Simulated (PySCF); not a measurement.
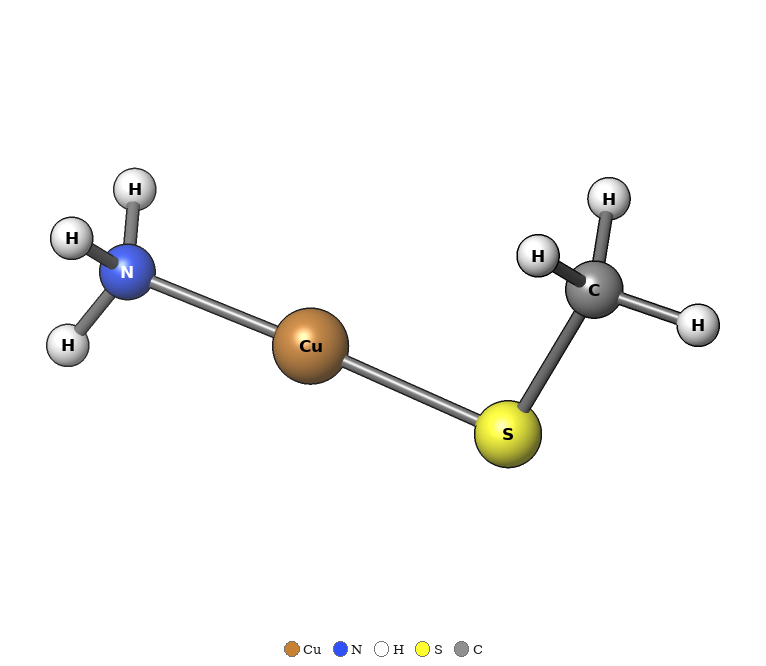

Rendered structure (ball-and-stick style).

The species is neutral and a spin singlet. The geometry was computed by an optimisation with PBE0-D3(BJ)/def2-SVP. No frequency run is at hand to confirm it as a minimum.

Describe the molecule.

The molecule is CH6CuNS. As SMILES it reads `C[S][Cu]<-[NH3]`. Coordination: 1 Cu linear; 1 N tetrahedral; 1 S bent; 1 C tetrahedral.

Cost: the PBE0-D3(BJ)/def2-SVP geometry optimisation behind this (10 atoms in its input) needed 70 s of wall time on one thread of Intel Xeon at 2.5 GHz, with a peak memory of 0.44 GiB. The host was shared, so the time is rough.
